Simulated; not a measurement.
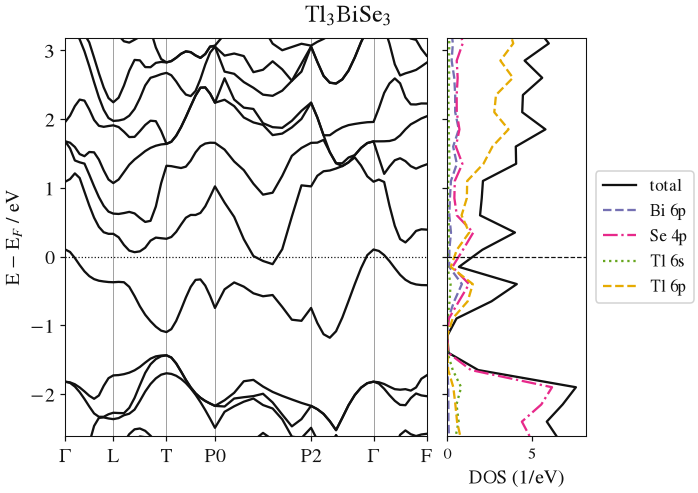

Source: calculation with the program.

Band structure and density of states. Energies are counted from the Fermi level. The path runs straight from each named point to the next. The partial curves are projected on Löwdin-orthogonalised atomic shells.

Input of the run:

```
crystal:
  lattice:
    - [5.050706, 2.916023, 2.420112]
    - [-5.050706, 2.916023, 2.420112]
    - [0.0, -5.832056, 2.420112]
  atoms:
    - { symbol: Tl, position: [0.2052, 0.2052, 0.5896] }
    - { symbol: Tl, position: [0.5896, 0.2052, 0.2052] }
    - { symbol: Tl, position: [0.2052, 0.5896, 0.2052] }
    - { symbol: Se, position: [0.6532, 0.6532, 0.0376] }
    - { symbol: Se, position: [0.0376, 0.6532, 0.6532] }
    - { symbol: Se, position: [0.6532, 0.0376, 0.6532] }
    - { symbol: Bi, position: [0.745, 0.745, 0.745] }
  symmetry: { tolerance: 0.0003 }
kpoints:
  mp_grid: { grid: [5, 5, 5], shift: [0, 0, 0] }
  band_path:
    path:
      - [0.0, 0.0, 0.0]
      - [0.5, 0.0, 0.0]
      - [0.5, -0.5, 0.5]
      - [0.28146532, -0.71853468, 0.28146532]
      - [0.28146532, 0.28146532, 0.28146532]
      - [0.0, 0.0, 0.0]
      - [0.5, -0.5, 0.0]
    npoints: 10
magnetization:
  spin_polarized: false
scf:
  occupations: { method: methfessel_paxton, width: 0.013 }
  lower_state_search: "off"
  max_iter: 200
hamiltonian:
  pseudopotentials: { kind: paw }
  xc: pbe
basis:
  ecutwfc: 420
  fft_grid_basis: typed
output:
  forces: true
  stress: true
  eigenvalues: true
  bader: true
  populations: true
  elf: true
  write_potential: true
  volumetric_format: npy
  dos:
    e_range: [-12, 8]
    de: 0.05
    projected: { site_lists: { Bi: [Bi], Se: [Se], Tl: [Tl] } }
checkpoint:
  read: saved_state
```

Metal, semiconductor or insulator?

Answer. A metal: 2 bands cross the Fermi level along this path.

By band count a gap could open at this filling. What closes it?

Answer. The last band that the electron count would fill rises to 0.10 eV above the Fermi level at Γ, leaving holes there, and the next band dips to 0.11 eV below it between P0 and P2, holding electrons: an overlap of 0.21 eV, small enough to call it a semimetal.

The structure was built from a prototype or by substitution, so it need not be a known phase. The atoms aren't at rest in this cell (largest force 6.7 eV/Å), so the relaxed material can differ. The cell is at 13 GPa in this functional. Spin-orbit coupling is left out, which matters for Bi and Tl.

Cost: the run behind this (7 atoms in its input) took 90 s of wall time on one thread (processor not recorded). The program was a development build.
